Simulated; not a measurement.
# Dielectric response of CeO2 (111) films, part 2 of 4

Wanted: ε of fluorite CeO2 (111) by finite fields on slabs, and the band edges against the vacuum where run.

Plane-wave DFT, PBEsol, built-in PAW.

So far, gap on the k-mesh (eV): step 2 (relaxing the slab, 6 atoms, units 2) 1.90.

## Step 3: Single point, 6 atoms, units 2, field 0.1 V/Å

A sawtooth potential applies the field, turning back in the middle of the vacuum. With the dipole correction the typed value is the field outside the slab. The induced dipole is small, so the SCF threshold is tight.

Contents of input.yaml:

```yaml
crystal:
  lattice:
    - [3.8254476898, -2.9e-09, 0.0]
    - [-1.9127238424, 3.3129348816, 0.0]
    - [0.0, 0.0, 22.6851974345]
  atoms:
    - { symbol: O, position: [0.6666666667, 0.3333333333, 0.3996512748] }
    - { symbol: Ce, position: [0.3333333333, 0.6666666667, 0.4325360557] }
    - { symbol: O, position: [0.0, 0.0, 0.4675528022] }
    - { symbol: O, position: [0.3333333333, 0.6666666667, 0.5324471852] }
    - { symbol: Ce, position: [0.0, 0.0, 0.5674639512] }
    - { symbol: O, position: [0.6666666667, 0.3333333333, 0.6003487309] }
kpoints:
  mp_grid: { grid: [12, 12, 1] }
hamiltonian:
  xc: pbesol
scf:
  occupations: { method: fixed }
  convergence: { dr2_threshold: 1.0e-10 }
efield:
  axis: 3
  dipole_correction: true
  ramp_position: 0.9527
  ramp_width: 0.0945
  amplitude: 0.1
output:
  write_potential: true
  write_density: true
  volumetric_format: npy
```

Launch:

```bash
> dft run input.yaml --threads 4 --pin off --max-ram 12288MiB --backend cpu --events-out ev --progress --plain --runs-dir out
```

Numbers of over 12 decimals in the logs are rounded to 6 here.

Output:

```text
[...]
Crystal: 6 atoms, lattice volume = 287.500 Å³
Basis set: ecut = 420 eV, 5643 PW (Γ)
Bands: 30, of which v1, the nominal top of the filled ones, is band 24 counted from 1 (23 counted from 0)
Symmetry: 6 space group operations
k-points: 19 of 144 (time reversal used)
[...]
SCF iter   1: F=—  HF=-15233.547321 eV  |F-HF|=—  |Δ(HF+E_count)|=         —  Δρ=1.13e-1  dr2=4.44e1  ethr=3.10e-3  p=0.050 e·Å  D=3.13e-2 V/Å  ΔV_dip=-0.71 eV  dr2_dipole=6.35e-4  V_vac-E_F(+/−)=13.53/12.25 eV  ⟨swp⟩=7.1  Hψ=2760  notcnv=0  defer=27
[...]
SCF iter  19: F=-15222.564240 eV  HF=-15222.564240 eV  |F-HF|=1.82e-11  |Δ(HF+E_count)|=  6.37e-11  Δρ=1.93e-7  dr2=9.14e-11  ethr=1.00e-12  p=0.039 e·Å  D=2.43e-2 V/Å  ΔV_dip=-0.55 eV  dr2_dipole=1.24e-13  V_vac-E_F(+/−)=6.92/5.48 eV  ⟨swp⟩=13.1  Hψ=3592  notcnv=0
SCF 1 converged in 19 iterations: F = -15222.564240 eV  dr2 = 9.14e-11
[...]
SCF converged after 19 iterations
[...]
Free energy (F): -15222.564240 eV
[...]
Internal energy: -15222.564240 eV  (E = F + TS)
E sigma→0 (E₀):  -15222.564240 eV
Fermi energy:    -1.441888 eV
Dipole field:    D = 0.024309 V/Å  (p = 0.038622 e·Å, saw-weighted, corrected)
Work function:   not extracted (applied field tilts the vacuum); planar V_es + V_field profile in the machine report
[...]
--- Band table (eV; the first three rows and the last of 19) ---
  k-point 0: bands = [... 20 lower, -1.9975, -1.9975, -1.9458, -1.9458, 0.4567, 0.5954, 0.5954, 0.6822, ... 2 higher]
  k-point 1: bands = [... 20 lower, -2.0937, -1.9794, -1.8589, -1.7594, 0.4658, 0.5913, 0.6023, 0.6818, ... 2 higher]
  k-point 2: bands = [... 20 lower, -2.2010, -1.9440, -1.7790, -1.5449, 0.4895, 0.5804, 0.6236, 0.6800, ... 2 higher]
  k-point 18: bands = [... 20 lower, -2.2399, -1.9194, -1.9017, -1.5468, 0.5133, 0.5944, 0.6069, 0.6209, ... 2 higher]
```

Run time: 11 s. Hardware: 4 threads of Arm Neoverse V1, shared host; peak memory 0.59 GiB; 42 s of CPU time.

The column dr2 measures how far the density is from self-consistency, as an energy; F and HF (Harris–Foulkes) agree once it is small.

Numbers from this step:

- gap on the k-mesh: 1.899 eV
- dipole along the normal: 0.03862 e·Å

The dipole is 0.0386 e·Å, and the gap on the mesh 1.899 eV.

## Step 4: Single point, 6 atoms, units 2, field -0.1 V/Å

Edit input.yaml of step 3 so:

```diff
@@ -24,3 +24,3 @@
   ramp_width: 0.0945
-  amplitude: 0.1
+  amplitude: -0.1
 output:
```

Output:

```text
[...]
Crystal: 6 atoms, lattice volume = 287.500 Å³
Basis set: ecut = 420 eV, 5643 PW (Γ)
Bands: 30, of which v1, the nominal top of the filled ones, is band 24 counted from 1 (23 counted from 0)
Symmetry: 6 space group operations
k-points: 19 of 144 (time reversal used)
[...]
k-point 0: bands = [... 20 lower, -1.9976, -1.9976, -1.9459, -1.9459, 0.4565, 0.5952, 0.5952, 0.6820, ... 2 higher]
  k-point 1: bands = [... 20 lower, -2.0938, -1.9796, -1.8590, -1.7596, 0.4656, 0.5912, 0.6021, 0.6816, ... 2 higher]
  k-point 2: bands = [... 20 lower, -2.2012, -1.9442, -1.7792, -1.5450, 0.4893, 0.5802, 0.6234, 0.6798, ... 2 higher]
  k-point 18: bands = [... 20 lower, -2.2400, -1.9196, -1.9019, -1.5469, 0.5131, 0.5943, 0.6067, 0.6207, ... 2 higher]
[key lines of the parts left out:]
SCF converged after 19 iterations
Free energy (F): -15222.564240 eV
Fermi energy:    -1.442060 eV
Dipole field:    D = -0.024308 V/Å  (p = -0.038621 e·Å, saw-weighted, corrected)
```

Elapsed: 11 s, on 4 threads; peak memory 0.59 GiB.

The dipole is -0.0386 e·Å, and the gap on the mesh 1.899 eV.

## Step 5: Response with the atoms held, 6 atoms, units 2

This step: plane-wave DFT, PBEsol, built-in PAW; response to a field along the normal, atoms held.

The two fields give this film's response with the atoms held: the electronic part.

This step gave:

* equivalent conductor thickness p/(ε₀AE): 5.514 Å
* distance between the outer atoms: 4.553 Å
* thickness: 6.247 Å

Local field over the applied field, running mean. From the potentials at -0.1 and 0.1 V/Å; running mean over 3.123 Å, taken twice. The local field over applied field by z:

```
z (Å)  local field over applied field
    5                           0.990
    6                           0.943
    7                           0.817
    8                           0.612
    9                           0.385
   10                           0.219
   11                           0.143
   12                           0.157
   13                           0.262
   14                           0.453
   15                           0.683
   16                           0.866
   17                           0.965
   18                           0.995
```

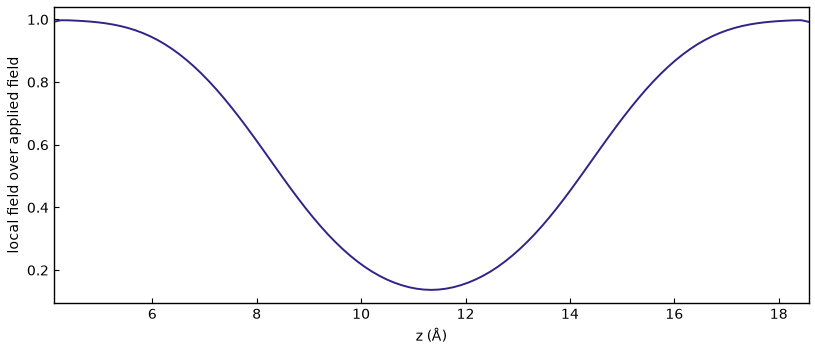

Local field over applied field against z.

The induced electron density oscillates, so the rows of the table below give means over windows of 2 Å about each position, cut where the curve ends. Its maxima inside the range that stand out by 2 % of the span (Å: e/Å³ per V/Å): 8.4: 0.00322, 9.1: 0.00210, 9.9: 5.2e-4, 10.9: 4.4e-4, 12.2: 0.00115, 13.0: 1.8e-5, 13.8: -0.00190. Its minima: 8.9: 0.00190, 9.6: -1.8e-5, 10.5: -0.00115, 11.8: -4.4e-4, 12.8: -5.2e-4, 13.6: -0.00210, 14.3: -0.00322.

Electrons, planar mean, per unit field. The induced electron density by z; means over each step:

```csv
z (Å),induced electron density (e/Å³ per V/Å)
6,1.2e-4
8,0.00201
10,2.4e-4
12,1.2e-4
14,-0.00202
16,-4.6e-4
18,-8.1e-6
```

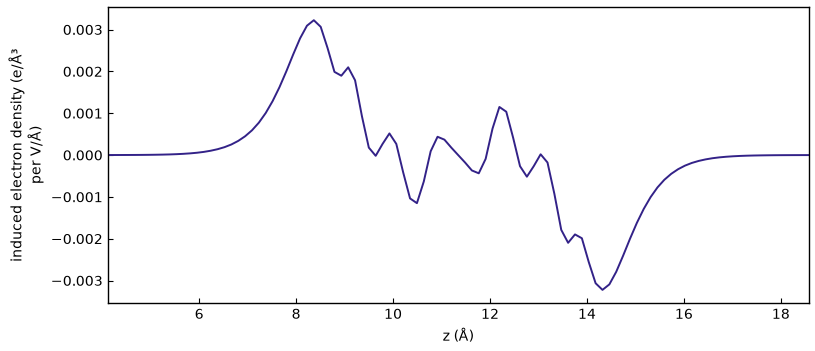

Induced electron density, plotted against z.

By hand: between -0.1 and 0.1 V/Å the dipole changes by 0.07724 e·Å, a slope of 0.3862 e·Å²/V. A perfect conductor of thickness t has p = ε₀AEt, so t = 180.95 × 0.3862 / 12.673 = 5.51 Å (e/ε₀ = 180.95 V·Å, A in Å²).

The induced dipole is that of a conductor 5.51 Å thick.

## Step 6: Field on, atoms free, 6 atoms, field 0.05 V/Å

This step: plane-wave DFT, PBEsol, built-in PAW.

Now the atoms may follow the field. A weak field makes forces of meV/Å to tens of meV/Å, so the force tolerance is set well below the usual one.

Edit input.yaml of step 4 so:

```diff
@@ -22,5 +22,8 @@
   dipole_correction: true
-  ramp_position: 0.9527
-  ramp_width: 0.0945
-  amplitude: -0.1
+  ramp_position: 0.97
+  ramp_width: 0.06
+  amplitude: 0.05
+relax:
+  f_tol: 0.0006
+  max_steps: 70
 output:
```

Output:

```text
[...]
Crystal: 6 atoms, lattice volume = 287.500 Å³
Basis set: ecut = 420 eV, 5643 PW (Γ), exchange–correlation on 54×54×320 points (8 copies of the dense FFT grid, shifted against one another)
Bands: 30, of which v1, the nominal top of the filled ones, is band 24 counted from 1 (23 counted from 0)
Symmetry: 6 space group operations
k-points: 19 of 144 (time reversal used)
[...]
SCF iter   1: F=—  HF=-15233.545339 eV  |F-HF|=—  |Δ(HF+E_count)|=         —  Δρ=1.13e-1  dr2=4.44e1  ethr=3.10e-3  p=0.025 e·Å  D=1.57e-2 V/Å  ΔV_dip=-0.36 eV  dr2_dipole=1.60e-4  V_vac-E_F(+/−)=13.25/12.57 eV  ⟨swp⟩=7.1  Hψ=2759  notcnv=0  defer=28
[...]
SCF iter  19: F=-15222.562728 eV  HF=-15222.562728 eV  |F-HF|=9.82e-11  |Δ(HF+E_count)|=  1.69e-10  Δρ=1.24e-7  dr2=4.40e-11  ethr=1.00e-12  p=0.019 e·Å  D=1.22e-2 V/Å  ΔV_dip=-0.28 eV  dr2_dipole=1.02e-16  V_vac-E_F(+/−)=6.60/5.84 eV  ⟨swp⟩=9.0  Hψ=3607  notcnv=0
SCF 1 converged in 19 iterations: F = -15222.562728 eV  dr2 = 4.40e-11
[...]
relax step   1: F+E_penalty+E_count = -15222.56272793 eV  Δ(F+E_penalty+E_count) = +0.000e0 eV  max|allowed force component| = 4.049e-2 eV/Å  Δτ_max = 0.0000 Å  (19 SCF iters, accepted)
[...]
SCF iter  11: F=-15222.562701 eV  HF=-15222.562701 eV  |F-HF|=6.91e-11  |Δ(HF+E_count)|=  6.51e-10  Δρ=1.49e-7  dr2=2.68e-11  ethr=1.00e-12  p=0.027 e·Å  D=1.67e-2 V/Å  ΔV_dip=-0.38 eV  dr2_dipole=7.97e-13  V_vac-E_F(+/−)=6.54/5.89 eV  ⟨swp⟩=6.4  Hψ=3834  notcnv=0
SCF 2 converged in 11 iterations: F = -15222.562701 eV  dr2 = 2.68e-11
[...]
relax step   2: F+E_penalty+E_count = -15222.56270103 eV  Δ(F+E_penalty+E_count) = +2.690e-5 eV  max|allowed force component| = 4.148e-2 eV/Å  Δτ_max = 0.0038 Å  (11 SCF iters, rejected (line search))
SCF iter   1: F=—  HF=-15222.562797 eV  |F-HF|=—  |Δ(HF+E_count)|=         —  Δρ=1.40e-4  dr2=1.50e-4  ethr=3.76e-6  p=0.027 e·Å  D=1.67e-2 V/Å  ΔV_dip=-0.38 eV  dr2_dipole=5.93e-5  V_vac-E_F(+/−)=6.54/5.89 eV  ⟨swp⟩=2.2  Hψ=1112  notcnv=0  defer=66
[...]
SCF iter  11: F=-15222.562813 eV  HF=-15222.562813 eV  |F-HF|=3.82e-11  |Δ(HF+E_count)|=  1.46e-11  Δρ=9.44e-8  dr2=1.19e-11  ethr=1.00e-12  p=0.023 e·Å  D=1.43e-2 V/Å  ΔV_dip=-0.32 eV  dr2_dipole=1.83e-13  V_vac-E_F(+/−)=6.57/5.86 eV  ⟨swp⟩=6.7  Hψ=3683  notcnv=0
SCF 3 converged in 11 iterations: F = -15222.562813 eV  dr2 = 1.19e-11
relax step   3: F+E_penalty+E_count = -15222.56281268 eV  Δ(F+E_penalty+E_count) = -8.475e-5 eV  max|allowed force component| = 7.307e-4 eV/Å  Δτ_max = 0.0016 Å  (11 SCF iters, accepted)
[...]
relax step   4: F+E_penalty+E_count = -15222.56277516 eV  Δ(F+E_penalty+E_count) = +3.753e-5 eV  max|allowed force component| = 2.396e-2 eV/Å  Δτ_max = 0.0014 Å  (11 SCF iters, rejected (line search))
SCF iter   1: F=—  HF=-15222.562769 eV  |F-HF|=—  |Δ(HF+E_count)|=         —  Δρ=1.18e-4  dr2=1.59e-4  ethr=3.41e-6  p=0.023 e·Å  D=1.46e-2 V/Å  ΔV_dip=-0.33 eV  dr2_dipole=1.39e-5  V_vac-E_F(+/−)=6.57/5.87 eV  ⟨swp⟩=1.3  Hψ=880  notcnv=0  defer=39
[...]
SCF iter  11: F=-15222.562813 eV  HF=-15222.562813 eV  |F-HF|=4.73e-11  |Δ(HF+E_count)|=  1.22e-10  Δρ=7.87e-8  dr2=1.65e-11  ethr=1.00e-12  p=0.023 e·Å  D=1.43e-2 V/Å  ΔV_dip=-0.32 eV  dr2_dipole=2.64e-12  V_vac-E_F(+/−)=6.57/5.86 eV  ⟨swp⟩=8.3  Hψ=3323  notcnv=0
SCF 5 converged in 11 iterations: F = -15222.562813 eV  dr2 = 1.65e-11
relax step   5: F+E_penalty+E_count = -15222.56281272 eV  Δ(F+E_penalty+E_count) = -3.205e-8 eV  max|allowed force component| = 6.896e-5 eV/Å  Δτ_max = 0.0000 Å  (11 SCF iters, accepted)
NSCF: frozen V_eff on 19 k-points
the band table was solved once a step of the walk had ended and its energy, with any forces and stress, was formed, with the checks that follow a solve (3578 applications of the Hamiltonian). They found nothing against the state; the energy, forces and stress were not computed again (output.eigenvalues in the input reference)
[...]
SCF converged after 11 iterations
[...]
Free energy (F): -15222.562813 eV
[...]
Internal energy: -15222.562813 eV  (E = F + TS)
E sigma→0 (E₀):  -15222.562813 eV
Fermi energy:    -1.442264 eV
Dipole field:    D = 0.014287 V/Å  (p = 0.022700 e·Å, saw-weighted, corrected)
Work function:   not extracted (applied field tilts the vacuum); planar V_es + V_field profile in the machine report
[...]
--- Forces (eV/Å), atoms counted from 1 ---
  atom   1  O      0.00000000     0.00000000    -0.00000854
  atom   2  Ce     0.00000000     0.00000000    -0.00004199
  atom   3  O      0.00000000    -0.00000000    -0.00004573
  atom   4  O      0.00000000     0.00000000     0.00006777
  atom   5  Ce    -0.00000000    -0.00000000     0.00002388
  atom   6  O     -0.00000000    -0.00000000    -0.00000248
  max |Σ_I F_I| component: 7.09e-6 eV/Å
--- Band table (eV; the first three rows and the last of 19) ---
  k-point 0: bands = [... 20 lower, -1.9872, -1.9872, -1.9548, -1.9548, 0.4581, 0.5989, 0.5989, 0.6799, ... 2 higher]
  k-point 1: bands = [... 20 lower, -2.0913, -1.9774, -1.8600, -1.7604, 0.4672, 0.5946, 0.6056, 0.6797, ... 2 higher]
  k-point 2: bands = [... 20 lower, -2.1994, -1.9432, -1.7794, -1.5452, 0.4910, 0.5833, 0.6264, 0.6787, ... 2 higher]
  k-point 18: bands = [... 20 lower, -2.2407, -1.9154, -1.9076, -1.5466, 0.5147, 0.6084, 0.6099, 0.6208, ... 2 higher]
--- Relaxed structure (5 steps of the walk, 3 accepted, 0 SCFs on fresh bases) ---
  F+E_penalty+E_count = -15222.56281272 eV   max|allowed force component| = 6.896e-5 eV/Å
  atoms:
    - { symbol: O, position: [0.666667, 0.333333, 0.399583] }
    - { symbol: Ce, position: [0.333333, 0.666667, 0.432597] }
    - { symbol: O, position: [0, 0, 0.467559] }
    - { symbol: O, position: [0.333333, 0.666667, 0.532455] }
    - { symbol: Ce, position: [0, 0, 0.567527] }
    - { symbol: O, position: [0.666667, 0.333333, 0.600279] }
```

Run time: 29 s. Hardware: 4 threads; peak memory 0.59 GiB; 1.9 min of CPU time.

No atom moved by 0.005 Å in the relaxation.

This step gave:

```yaml
gap_on_the_k_mesh: 1.900 eV
dipole_along_the_normal: 0.02270 e·Å
```

The relaxation took 5 steps and lowered the energy by 8.5e-5 eV; the largest force on the free atoms ends at 6.9e-5 eV/Å.

The dipole is 0.0227 e·Å, and the gap on the mesh 1.900 eV.

## Step 7: Field on, atoms free, 6 atoms, field -0.05 V/Å

The opposite sign, again from the field-free geometry; the difference of the two cancels what relaxes without a field.

Edit input.yaml of step 6 so:

```diff
@@ -24,3 +24,3 @@
   ramp_width: 0.06
-  amplitude: 0.05
+  amplitude: -0.05
 relax:
```

Output:

```text
[...]
Crystal: 6 atoms, lattice volume = 287.500 Å³
Basis set: ecut = 420 eV, 5643 PW (Γ), exchange–correlation on 54×54×320 points (8 copies of the dense FFT grid, shifted against one another)
Bands: 30, of which v1, the nominal top of the filled ones, is band 24 counted from 1 (23 counted from 0)
Symmetry: 6 space group operations
k-points: 19 of 144 (time reversal used)
[...]
F+E_penalty+E_count = -15222.56281272 eV   max|allowed force component| = 6.798e-5 eV/Å
  atoms:
    - { symbol: O, position: [0.666667, 0.333333, 0.399721] }
    - { symbol: Ce, position: [0.333333, 0.666667, 0.432473] }
    - { symbol: O, position: [0, 0, 0.467545] }
    - { symbol: O, position: [0.333333, 0.666667, 0.532441] }
    - { symbol: Ce, position: [0, 0, 0.567403] }
    - { symbol: O, position: [0.666667, 0.333333, 0.600417] }
[key lines of the parts left out:]
SCF converged after 11 iterations
Free energy (F): -15222.562813 eV
Fermi energy:    -1.442264 eV
Dipole field:    D = -0.014287 V/Å  (p = -0.022700 e·Å, saw-weighted, corrected)
```

Wall time 29 s (4 threads); peak memory 0.59 GiB.

Hardly anything moved in the relaxation; the energy changed by under 0.2 meV an atom.

The relaxation took 5 steps and lowered the energy by 8.5e-5 eV; the largest force on the free atoms ends at 6.8e-5 eV/Å.

The dipole is -0.0227 e·Å, and the gap on the mesh 1.900 eV.

## Step 8: Response with the atoms relaxed, 6 atoms, units 2

This step: plane-wave DFT, PBEsol, built-in PAW; response to a field along the normal, atoms relaxed.

The two relaxed runs give the static response.

This step gave:

| Item | Value |
| --- | --- |
| equivalent conductor thickness p/(ε₀AE) | 6.482 Å |

Local field over the applied field, running mean. From the potentials at -0.05 and 0.05 V/Å; running mean over 3.123 Å, taken twice. Table of local field over applied field by z:

```csv
z (Å),local field over applied field
5,0.989
6,0.935
7,0.807
8,0.525
9,0.284
10,0.0521
11,0.0194
12,0.0115
13,0.107
14,0.355
15,0.618
16,0.871
17,0.954
18,0.995
```

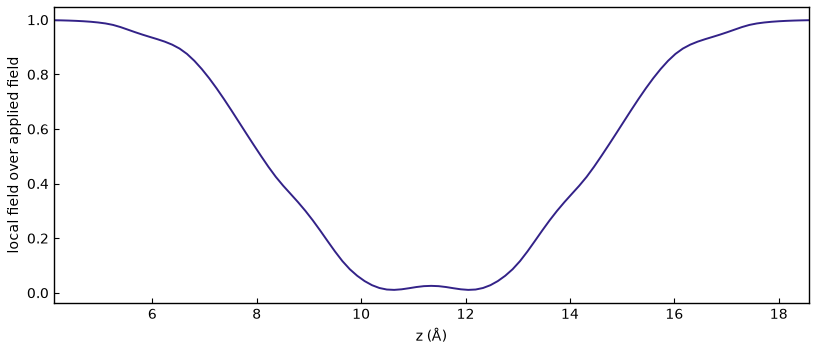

Local field over applied field against z.

The induced dipole is that of a conductor 6.48 Å thick.

## Step 9: Relaxing the slab, 9 atoms, units 3

This step: plane-wave DFT, PBEsol, built-in PAW.

System of this step: CeO2 (111), 3 units. The cell holds 9 atoms: 6 O and 3 Ce. Cell: a = 3.825 Å, b = 3.825 Å, c = 25.809 Å, α = 90.0°, β = 90.0°, γ = 120.0°. It derives from CeO2 (fluorite CeO2). Vacuum lies along c.

The next thickness, treated alike, so that differences show the interior and the faces cancel.

Contents of input.yaml:

```yaml
crystal:
  lattice:
    - [3.82544769, 0.0, 0.0]
    - [-1.91272384, 3.31293488, 0.0]
    - [0.0, 0.0, 25.8086623908]
  atoms:
    - { symbol: O, position: [0.66666667, 0.33333333, 0.348720126] }
    - { symbol: Ce, position: [0.33333333, 0.66666667, 0.3789761008] }
    - { symbol: O, position: [0.0, 0.0, 0.4092320756] }
    - { symbol: O, position: [0.33333333, 0.66666667, 0.4697440252] }
    - { symbol: Ce, position: [0.0, 0.0, 0.5] }
    - { symbol: O, position: [0.66666667, 0.33333333, 0.5302559748] }
    - { symbol: O, position: [0.0, 0.0, 0.5907679244] }
    - { symbol: Ce, position: [0.66666667, 0.33333333, 0.6210238992] }
    - { symbol: O, position: [0.33333333, 0.66666667, 0.651279874] }
kpoints:
  mp_grid: { grid: [12, 12, 1] }
hamiltonian:
  xc: pbesol
scf:
  occupations: { method: fixed }
  convergence: { dr2_threshold: 1.0e-09 }
efield:
  axis: 3
  dipole_correction: true
  ramp_position: 0.97
  ramp_width: 0.06
relax:
  f_tol: 0.003
  max_steps: 100
output:
  eigenvalues: true
  write_potential: true
  write_density: true
  volumetric_format: npy
  elf: true
```

Output:

```text
[...]
Crystal: 9 atoms, lattice volume = 327.085 Å³
Basis set: ecut = 420 eV, 6363 PW (Γ), exchange–correlation on 54×54×360 points (8 copies of the dense FFT grid, shifted against one another)
Bands: 45, of which v1, the nominal top of the filled ones, is band 36 counted from 1 (35 counted from 0)
Symmetry: 6 space group operations
[...]
- { symbol: O, position: [0.333333, 0.666667, 0.469416] }
    - { symbol: Ce, position: [0, 0, 0.500000] }
    - { symbol: O, position: [0.666667, 0.333333, 0.530584] }
    - { symbol: O, position: [-2.132468651420419e-19, 2.1324686402715556e-19, 0.589289] }
    - { symbol: Ce, position: [0.666667, 0.333333, 0.619519] }
    - { symbol: O, position: [0.333333, 0.666667, 0.648516] }
[key lines of the parts left out:]
SCF converged after 9 iterations
Free energy (F): -22834.479181 eV
Fermi energy:    0.029748 eV
Dipole field:    D = 0.000000 V/Å  (p = 0.000000 e·Å, saw-weighted, corrected)
Work function:   Φ+ = 6.2970 eV   Φ− = 6.2971 eV
```

Run time: 61 s. Hardware: 4 threads; peak memory 0.83 GiB; 4 min of CPU time.

Relaxation path:

```csv
step,energy less that of the first step (eV),largest force component (eV/Å)
1,0.0000,0.2121
2,-0.0130,0.2341
3,-0.0221,0.0425
4,-0.0224,0.0057
5,-0.0224,0.0024
```

Forces are held to the 6 operations that the run works with; a distortion that breaks them can't arise in this run.

The atoms that moved most (Å):

| atom | dx | dy | dz | length |
| --- | --- | --- | --- | --- |
| O1 | 0.000 | 0.000 | 0.071 | 0.071 |
| O9 | 0.000 | 0.000 | -0.071 | 0.071 |
| Ce2 | 0.000 | 0.000 | 0.039 | 0.039 |
| Ce8 | 0.000 | 0.000 | -0.039 | 0.039 |
| O7 | 0.000 | 0.000 | -0.038 | 0.038 |
| O3 | 0.000 | 0.000 | 0.038 | 0.038 |
| O4 | 0.000 | 0.000 | -0.008 | 0.008 |
| O6 | 0.000 | 0.000 | 0.008 | 0.008 |

The relaxation took 5 steps and lowered the energy by 0.022 eV; the largest force on the free atoms ends at 0.0024 eV/Å.

The gap is 1.94 eV, with the valence edge 6.30 eV and the conduction edge 4.35 eV under the upper vacuum level.

[end of part 2 of 4]

[Logs are printed without paths, hosts, clocks, repeated set-up lines and the standing remarks that a program may print on its own settings, such as how far it seeks lower states.]

[Hosts, paths, dates, database ids (printed as entryN), source tags and the programs' standing remarks are cut or masked in the printed files.]

[Maps of the electrostatic potential energy from the program leave out the sawtooth potential of an applied field or a dipole correction, so their vacuum need not be flat; planar profiles and work functions include it.]
